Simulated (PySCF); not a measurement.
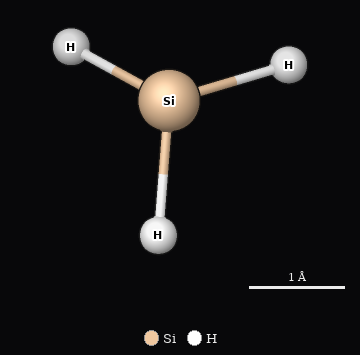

*The input geometry (ball-and-stick view, seen at a tilt).*

Bond lengths as drawn: H–Si 1.43 Å.

Single-point calculation, with input and output: SiH3

- system: SiH3, multiplicity 2
- method: UHF/STO-3G (PySCF 2.14.0)

The geometry comes from this level: HF/STO-3G.

### Input
```python
import json, numpy as np
from pyscf import gto, scf, dft, mp, cc, lib
mol = gto.M(atom="""
Si    -0.001580     0.000232     0.170431
H     -0.532033     1.221715    -0.339683
H      1.329028    -0.148063    -0.320597
H     -0.787735    -1.074982    -0.338972
""", basis='STO-3G', charge=0, spin=1, verbose=3, max_memory=4000)
def mean_field(mol):
    mf = scf.UHF(mol).density_fit()
    mf.conv_tol = 1e-10; mf.chkfile = None; mf.max_cycle = 100
    return mf
last = {}
def solved(mol):
    mf = mean_field(mol); mf.kernel(last.get('dm'))
    if not mf.converged: mf = mf.newton().run(mf.mo_coeff, mf.mo_occ).undo_soscf()
    for _ in range(2 if mol.verbose or not last else 0):   # follow an internal instability downhill
        mo, _, stable, _ = mf.stability(return_status=True)
        if stable: break
        mf.kernel(mf.make_rdm1(mo, mf.mo_occ))
        if not mf.converged: mf = mf.newton().run(mf.mo_coeff, mf.mo_occ).undo_soscf()
    assert mf.converged
    last['dm'] = mf.make_rdm1()
    return mf
out = {}
def energy(mol, gradient=False):
    mf = out['mf'] = solved(mol)
    e = mf.e_tot
    out.update(e=e, ref=mf.e_tot)
    if not gradient: return e
    return e, mf.nuc_grad_method().kernel()
print('Total energy: %.8f Eh' % energy(mol))
mf = out.pop('mf')
out['s2'] = mf.spin_square()[0]
out['dipole'] = mf.dip_moment(unit='Debye').tolist()
h = mf.Hessian().kernel()
d = np.random.default_rng(1).normal(size=(mol.natm, 3)); d *= 0.01 / np.linalg.norm(d); x = mol.atom_coords()   # check against two gradients
dg = (energy(mol.set_geom_(x + d, 'bohr', inplace=False).set(verbose=0), True)[1] - energy(mol.set_geom_(x - d, 'bohr', inplace=False).set(verbose=0), True)[1]) / 2
off = np.linalg.norm(np.einsum('ijab,jb->ia', h, d) - dg) / np.linalg.norm(dg); print('Hessian against finite differences: %.4f' % off); assert off < 0.04
energy(mol.set(verbose=0)); out.pop('mf')
from pyscf.hessian import thermo
w = thermo.harmonic_analysis(mol, h, imaginary_freq=False)['freq_wavenumber']
print('Vibrations: ' + ' '.join('%.2f' % v for v in w) + ' cm-1, zero-point energy %.6f eV' % (w[w > 0].sum() / 2 / 8065.544))
out['hessian'] = h.transpose(0, 2, 1, 3).reshape(3 * mol.natm, -1).tolist()
out['x'] = mol.atom_coords(unit='angstrom').tolist()
json.dump(out, open('result.json', 'w'))
```

Hardware: 2 threads of Intel Xeon @ 2.70GHz, 189 GiB of memory available, shared host.

Launch command:
```bash
OMP_NUM_THREADS=2 python input.py
```

### Output
```
WARN: HOMO -0.0376523727178052 >= LUMO -0.0376523727178052
converged SCF energy = -287.278146827954  <S^2> = 0.75190537  2S+1 = 2.0019045
<class 'pyscf.df.df_jk.DFUHF'> wavefunction is stable in the internal stability analysis
Total energy: -287.27814683 Eh
Dipole moment(X, Y, Z, Debye): -0.00792,  0.00115,  0.85496
Hessian against finite differences: 0.0000
Vibrations: 1089.97 1228.70 1228.70 2824.93 2888.72 2888.72 cm-1, zero-point energy 0.753189 eV
```

### Results in brief

| quantity | value |
| --- | --- |
| outcome | converged |
| total energy | −7817.2366 eV |
| ⟨S²⟩ | 0.752 |
| SCF solution under orbital rotations | stable |
| wall time | 1.8 s (CPU time 3.3 s) |
| peak memory | 0.33 GiB |
